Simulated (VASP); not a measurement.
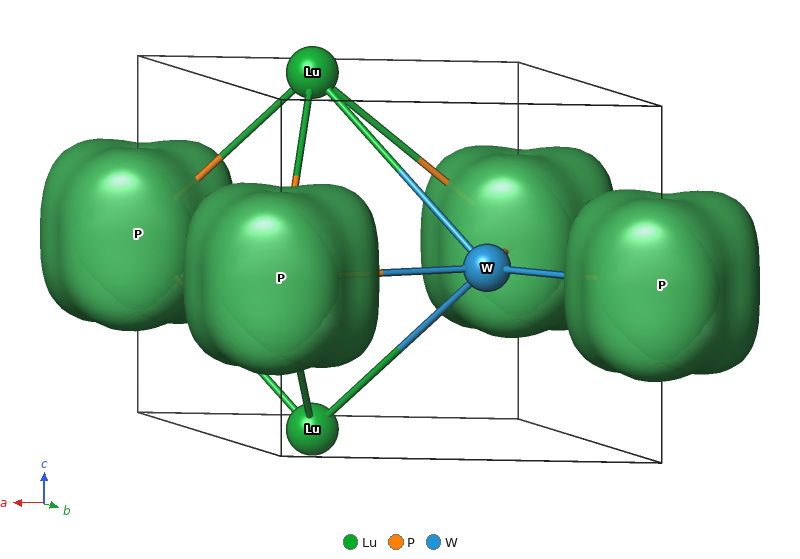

The picture shows: LuPW. Isosurface of the ELF at 0.7 (green), seen at an oblique angle. Core shells and regions of very low density are left out. Sticks mark near contacts.

Space group P-6m2; a generated structure, not necessarily the stable one.

Computed with Kohn-Sham DFT of a periodic cell, PBE, VASP PAW PBE potentials, recommended in VASP 6.6.1.

In a PAW calculation such maps are meaningful between the atoms, not at the nuclei.

Question: Where are the electrons localised?

Answer: At this value the surface marks out one region wrapped around P (its valence shell), counted in one cell of 3 atoms. Regions shared between cells count once.

Values along some short contacts:
P–W (2.39 Å): the ELF peaks at about 0.80 in the valence shell of P, 0.8 Å from its nucleus, and is about 0.45 at the midpoint. Lu–W (3.07 Å): the ELF is about 0.25 at the midpoint; no shared electron pair shows on this line.

Time and hardware: the PBE single point behind this (3 atoms in its input) took 2.2 min (wall time) on one MPI rank of Intel Xeon Platinum 8488C (Sapphire Rapids). Command: `mpirun -np 1 vasp_std > vasp.out`. The host was shared, so the time is rough.
